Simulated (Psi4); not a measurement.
**Run report: CH$_{2}$AlClF$_{2}$, interaction calculation (part 1 of 2)**

System: CH$_{2}$AlClF$_{2}$, SMILES FCF.[Al][Cl].
Method: B3LYP/def2-TZVP, RKS, dispersion D2 (Psi4 1.11).

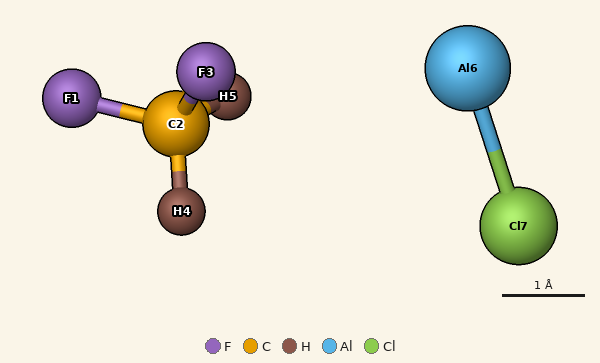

The structure as given in the input (ball-and-stick view, seen at a tilt; atoms are numbered from 1 in the order of the input). Sticks mark near contacts. Bond lengths as drawn: Al–Cl 2.13 Å, C–F 1.35 Å and C–H 1.09 Å.

Input (calc.in):
```
memory 1600 MB

molecule geom {
  0 1
  F     -1.083280     0.205920     0.706580
  C      0.000120    -0.002180    -0.074020
  F      1.080520    -0.164480     0.721480
  H     -0.152680    -0.918180    -0.651220
  H      0.155320     0.878920    -0.702820
  --
  0 1
  Al     3.648870     0.404460    -1.147870
  Cl     3.285040    -0.589960    -2.996150
  units angstrom
  symmetry c1
  no_reorient
  no_com
}

set {
  basis def2-TZVP
}

energy("b3lyp-d2", bsse_type='nocp')
print_variables()
```

Machine: 1 thread of Intel Xeon @ 2.90GHz (Ice Lake), 64 GiB of memory available, shared host.

Launch command:
```bash
psi4 -i calc.in -o calc.out -n 1
```

What the program printed:
```
Psi4 1.11 release

  //>>>>>>>>>>>>>>>>>>>>>>>>>>>>>>>>>>>//
  //   ManyBody Setup: N-Body Levels 2 //
  //<<<<<<<<<<<<<<<<<<<<<<<<<<<<<<<<<<<//

    Model chemistry "(auto)" (§A):          3
        Number of 1-body computations:      2 (nocp: 2, cp: 0, vmfc_compute: 0)
        Number of 2-body computations:      1 (nocp: 1, cp: 0, vmfc_compute: 0)

    -----------------------------------------------------------------------
                               Psi4 1.11 release

    h
    h
    h

    -----------------------------------------------------------------------

    Memory:     1.5 GiB
    Threads:    1
                ecpint, einsums, f̶o̶r̶t̶e̶, gauxc, gcp, g̶d̶m̶a̶, geometric, g̶p̶u̶_̶d̶f̶c̶c̶,
                i̶n̶t̶e̶g̶r̶a̶t̶o̶r̶x̶x̶, i̶p̶i̶, libefp, m̶d̶i̶, m̶p̶2̶d̶, m̶r̶c̶c̶, ooo,
                o̶p̶e̶n̶f̶e̶r̶m̶i̶o̶n̶p̶s̶i̶4̶, pcmsolver, p̶s̶i̶4̶f̶o̶c̶k̶c̶i̶, p̶s̶i̶x̶a̶s̶,
                p̶y̶e̶i̶n̶s̶u̶m̶s̶, r̶e̶s̶p̶, s̶i̶m̶i̶n̶t̶, s̶n̶s̶m̶p̶2̶,
                v̶2̶r̶d̶m̶_̶c̶a̶s̶s̶c̶f̶

   => Loading Basis Set <=

    Name: DEF2-TZVP
    Role: ORBITAL
    Keyword: BASIS

   => B3LYP-D2: Empirical Dispersion <=

        s6 =       1.050000
    alpha6 =      20.000000
       sr6 =       1.100000

         ---------------------------------------------------------
                                   SCF
                              RKS Reference
                        1 Threads,   1525 MiB Core
         ---------------------------------------------------------

  ==> Geometry <==

    Molecular point group: c1
    Full point group: C1

    Geometry (in Bohr), charge = 0, multiplicity = 1:

       Center              X                  Y                   Z               Mass
    ------------   -----------------  -----------------  -----------------  -----------------
         F           -2.047102517186     0.389132403754     1.335242685726    18.998403162730
         C            0.000226767135    -0.004119602954    -0.139877527806    12.000000000000
         F            2.041886873080    -0.310822153115     1.363399604995    18.998403162730
         H           -0.288523384835    -1.735108733873    -1.230627447421     1.007825032230
         H            0.293512261806     1.660918086187    -1.328137315494     1.007825032230

  Running in c1 symmetry.

  Rotational constants: A =      0.76432  B =      0.35522  C =      0.25480 [cm^-1]
  Rotational constants: A =  22913.79293  B =  10649.09099  C =   7638.73759 [MHz]
  Nuclear repulsion =   77.468210530799183

  Charge       = 0
  Multiplicity = 1
  Electrons    = 26
  Nalpha       = 13
  Nbeta        = 13

  ==> Algorithm <==

  SCF Algorithm Type is DF.
  DIIS enabled.
  MOM disabled.
  Fractional occupation disabled.
  Guess Type is SAD.
  Energy threshold   = 1.00e-06
  Density threshold  = 1.00e-06
  Integral threshold = 1.00e-12

  ==> Primary Basis <==

  Basis Set: DEF2-TZVP
    Blend: DEF2-TZVP
    Number of shells: 41
    Number of basis functions: 105
    Number of Cartesian functions: 120
    Spherical Harmonics?: true
    Max angular momentum: 3

  ==> DFT Potential <==

   => LibXC <=

    Version 7.1.2

   => Composite Functional: B3LYP-D2 <=

    B3LYP-d2 Hyb-GGA Exchange-Correlation Functional

    Deriv               =              1
    GGA                 =           TRUE
    Meta                =          FALSE

    Exchange Hybrid     =           TRUE
    MP2 Hybrid          =          FALSE

   => Exchange Functionals <=

    0.0800   Slater exchange
    0.7200         Becke 88

   => Exact (HF) Exchange <=

    0.2000               HF

   => Correlation Functionals <=

    0.1900   Vosko, Wilk & Nusair (VWN5_RPA)
    0.8100   Lee, Yang & Parr

   => LibXC Density Thresholds  <==

    XC_HYB_GGA_XC_B3LYP:  1.00E-15

   => Molecular Quadrature <=

    Radial Scheme          =       TREUTLER
    Pruning Scheme         =           NONE
    Nuclear Scheme         =       TREUTLER

    Blocking Scheme        =         OCTREE
    BS radius alpha        =              1
    Pruning alpha          =              1
    Radial Points          =             75
    Spherical Points       =            302
    Total Points           =         109675
    Total Blocks           =            878
    Max Points             =            256
    Max Functions          =            103
    Weights Tolerance      =       1.00E-15

   => Loading Basis Set <=

    Name: (DEF2-TZVP AUX)
    Role: JKFIT
    Keyword: DF_BASIS_SCF

  ==> Integral Setup <==

  DFHelper Memory: AOs need 0.024 GiB; user supplied 0.836 GiB.
  SCF_SUBTYPE=INCORE selected. In-core MEM_DF algorithm will be used.
  Using in-core AOs.

  ==> MemDFJK: Density-Fitted J/K Matrices <==

    J tasked:                   Yes
    K tasked:                   Yes
    wK tasked:                   No
    Memory [MiB]:               856
    Algorithm:                 Core
    Schwarz Cutoff:           1E-12
    Mask sparsity (%):       0.7256
    Fitting Condition:        1E-10

   => Auxiliary Basis Set <=

  Basis Set: (DEF2-TZVP AUX)
    Blend: DEF2-UNIVERSAL-JKFIT
    Number of shells: 87
    Number of basis functions: 265
    Number of Cartesian functions: 315
    Spherical Harmonics?: true
    Max angular momentum: 4

  Cached 100.0% of DFT collocation blocks in 0.281 [GiB].

  Minimum eigenvalue in the overlap matrix is 2.3921063757E-03.
  Reciprocal condition number of the overlap matrix is 3.8328360188E-04.
    Using symmetric orthogonalization.

  ==> Pre-Iterations <==

  SCF Guess: Superposition of Atomic Densities via on-the-fly atomic UHF (no occupation information).

   -------------------------
    Irrep   Nso     Nmo
   -------------------------
     A        105     105
   -------------------------
    Total     105     105
   -------------------------

  ==> Iterations <==

                           Total Energy        Delta E     RMS |[F,P]|

   @DF-RKS iter SAD:  -238.72318609248111   -2.38723e+02   0.00000e+00
   @DF-RKS iter   1:  -239.03128584265536   -3.08100e-01   4.08516e-03 ADIIS/DIIS
   @DF-RKS iter   2:  -239.02245590638270    8.82994e-03   4.66400e-03 ADIIS/DIIS
   @DF-RKS iter   3:  -239.09511588785602   -7.26600e-02   6.18874e-04 ADIIS/DIIS
   @DF-RKS iter   4:  -239.09642166121137   -1.30577e-03   1.89490e-04 ADIIS/DIIS
   @DF-RKS iter   5:  -239.09655757437608   -1.35913e-04   1.63741e-05 DIIS
   @DF-RKS iter   6:  -239.09655856387874   -9.89503e-07   2.17366e-06 DIIS
   @DF-RKS iter   7:  -239.09655857945776   -1.55790e-08   2.56989e-07 DIIS
  Energy and wave function converged.

  ==> Post-Iterations <==

   Electrons on quadrature grid:
      Ntotal   =   26.0000238821 ; deviation = 2.388e-05

    Orbital Energies [Eh]
    ---------------------

    Doubly Occupied:

       1A    -24.697152     2A    -24.697143     3A    -10.336878
       4A     -1.264898     5A     -1.207596     6A     -0.715787
       7A     -0.560187     8A     -0.557184     9A     -0.555127
      10A     -0.436227    11A     -0.425458    12A     -0.415500
      13A     -0.355309

    Virtual:

      14A      0.050214    15A      0.075070    16A      0.095749
      17A      0.098810    18A      0.239093    19A      0.239321
      20A      0.272757    21A      0.275345    22A      0.418715
      23A      0.424664    24A      0.474757    25A      0.521699
      26A      0.538877    27A      0.554786    28A      0.693165
      29A      0.711046    30A      0.727636    31A      0.809115
      32A      0.883829    33A      0.883898    34A      0.932512
      35A      0.958539    36A      1.011971    37A      1.360030
      38A      1.393690    39A      1.565048    40A      1.583491
      41A      1.597631    42A      1.754097    43A      1.824059
      44A      1.826238    45A      1.902345    46A      1.923675
      47A      2.053162    48A      2.199861    49A      2.280792
      50A      2.298789    51A      2.345426    52A      2.366613
      53A      2.373611    54A      2.380272    55A      2.588097
      56A      2.674708    57A      2.682786    58A      2.785456
      59A      2.903451    60A      2.965157    61A      3.076915
      62A      3.125437    63A      3.165644    64A      3.178419
      65A      3.290352    66A      3.363183    67A      3.369648
      68A      3.462411    69A      3.663350    70A      3.669416
      71A      3.689470    72A      3.734043    73A      3.814181
      74A      3.847900    75A      4.123793    76A      4.234081
      77A      4.962722    78A      5.050180    79A      6.845800
      80A      6.846825    81A      6.850416    82A      6.856264
      83A      6.863589    84A      6.883066    85A      6.926098
      86A      7.021674    87A      7.075206    88A      7.219323
      89A      7.232940    90A      7.261960    91A      7.346166
      92A      7.487812    93A      8.274400    94A      8.327757
      95A      8.354859    96A      8.376494    97A      8.685374
      98A      8.744618    99A      8.755497   100A      8.884159
     101A      8.936269   102A      8.986755   103A     22.368330
     104A     56.822053   105A     56.991354

    Final Occupation by Irrep:
              A
    DOCC [    13 ]
    NA   [    13 ]
    NB   [    13 ]

  @DF-RKS Final Energy:  -239.09655857945776

   => Energetics <=

    Nuclear Repulsion Energy =             77.4682105307991833
    One-Electron Energy =                -484.9509589512275625
    Two-Electron Energy =                 190.3084323090294845
    DFT Exchange-Correlation Energy =     -21.9212946430050408
    Empirical Dispersion Energy =          -0.0009478250538178
    VV10 Nonlocal Energy =                  0.0000000000000000
    Total Energy =                       -239.0965585794577635

Computation Completed

Properties will be evaluated at   0.000000,   0.000000,   0.000000 [a0]

Properties computed using the SCF density matrix

 Multipole Moments:

 ------------------------------------------------------------------------------------
     Multipole            Electronic (a.u.)      Nuclear  (a.u.)        Total (a.u.)
 ------------------------------------------------------------------------------------

 L = 1.  Multiply by 2.5417464519 to convert [e a0] to [Debye]
 Dipole X            :          0.0419771           -0.0405913            0.0013857
 Dipole Y            :         -0.6273180            0.6058840           -0.0214340
 Dipole Z            :        -21.6264665           20.8897507           -0.7367158
 Magnitude           :                                                    0.7370288

 ------------------------------------------------------------------------------------

	total time  =          3 seconds =       0.05 minutes

    Psi4 run time: 0:00:03.08

    -----------------------------------------------------------------------
                               Psi4 1.11 release

    h
    h
    h

    -----------------------------------------------------------------------

    Memory:     1.5 GiB
    Threads:    1
                ecpint, einsums, f̶o̶r̶t̶e̶, gauxc, gcp, g̶d̶m̶a̶, geometric, g̶p̶u̶_̶d̶f̶c̶c̶,
                i̶n̶t̶e̶g̶r̶a̶t̶o̶r̶x̶x̶, i̶p̶i̶, libefp, m̶d̶i̶, m̶p̶2̶d̶, m̶r̶c̶c̶, ooo,
                o̶p̶e̶n̶f̶e̶r̶m̶i̶o̶n̶p̶s̶i̶4̶, pcmsolver, p̶s̶i̶4̶f̶o̶c̶k̶c̶i̶, p̶s̶i̶x̶a̶s̶,
                p̶y̶e̶i̶n̶s̶u̶m̶s̶, r̶e̶s̶p̶, s̶i̶m̶i̶n̶t̶, s̶n̶s̶m̶p̶2̶,
                v̶2̶r̶d̶m̶_̶c̶a̶s̶s̶c̶f̶

  ==> Geometry <==

    Molecular point group: c1
    Full point group: C1

    Geometry (in Bohr), charge = 0, multiplicity = 1:

       Center              X                  Y                   Z               Mass
    ------------   -----------------  -----------------  -----------------  -----------------
         AL           6.895364967399     0.764318628703    -2.169159927629    26.981538530000
         CL           6.207825911174    -1.114862824975    -5.661902930791    34.968852682000

  Running in c1 symmetry.

  Rotational constants: A =      0.27796  B =      0.01618  C =      0.01529 [cm^-1]
  Rotational constants: A =   8332.96978  B =    485.00626  C =    458.32995 [MHz]
  Nuclear repulsion =   54.902322574202593

  Charge       = 0
  Multiplicity = 1
  Electrons    = 30
  Nalpha       = 15
  Nbeta        = 15

  ==> Primary Basis <==

  Basis Set: DEF2-TZVP
    Blend: DEF2-TZVP
    Number of shells: 26
    Number of basis functions: 74
    Number of Cartesian functions: 84
    Spherical Harmonics?: true
    Max angular momentum: 3

   => Molecular Quadrature <=

    Radial Scheme          =       TREUTLER
    Pruning Scheme         =           NONE
    Nuclear Scheme         =       TREUTLER

    Blocking Scheme        =         OCTREE
    BS radius alpha        =              1
    Pruning alpha          =              1
    Radial Points          =             75
    Spherical Points       =            302
    Total Points           =          42677
    Total Blocks           =            404
    Max Points             =            255
    Max Functions          =             73
    Weights Tolerance      =       1.00E-15

  ==> Integral Setup <==

  DFHelper Memory: AOs need 0.012 GiB; user supplied 1.044 GiB.
  SCF_SUBTYPE=INCORE selected. In-core MEM_DF algorithm will be used.
  Using in-core AOs.

  ==> MemDFJK: Density-Fitted J/K Matrices <==

    J tasked:                   Yes
    K tasked:                   Yes
    wK tasked:                   No
    Memory [MiB]:              1068
    Algorithm:                 Core
    Schwarz Cutoff:           1E-12
    Mask sparsity (%):       1.2053
    Fitting Condition:        1E-10
```

The Psi4 run behind this (7 atoms in its input) took 13 s of wall time on one thread of Intel Xeon Platinum 8375C (Ice Lake). The machine was shared, so the time is rough.
